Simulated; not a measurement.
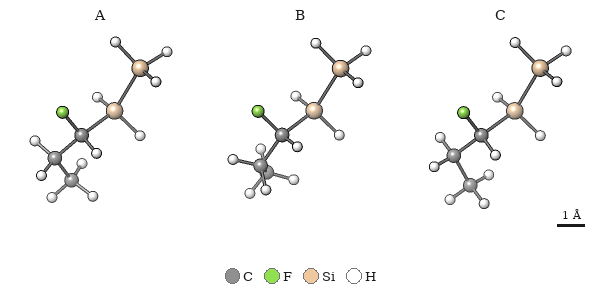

3 geometries from a converged minimum-energy path of C₃H₁₁FSi₂, shuffled. A ball-and-stick model, seen from a free direction.

The calculation used an electronic-structure code, RKS CAM-B3LYP/STO-3G. Set-up: 5 movable images; climbing image; force threshold 0.05 eV/Å; iteration limit 53; starting path through a guess of the saddle point.

**One of them is the converged climbing image. Which?**

B. In order along the path, whose images run from 0 to 6: B (image 3, +3.39 kcal/mol), A (image 5, +0.61 kcal/mol), C (image 6, −0.11 kcal/mol). The motion is a rotation about the C–C bond by about 130°. No bond forms or breaks between the ends. Bond angles that change up to the highest image, for instance: C–C–C 112.7° → 116.9°, C–C–Si 113.2° → 116.7°.

Limits of the set-up: STO-3G is a minimal basis, so the numbers are rough.

The run took 2.1 min on 1 thread of Arm Neoverse V2, on a shared host, peak memory 0.23 GiB.
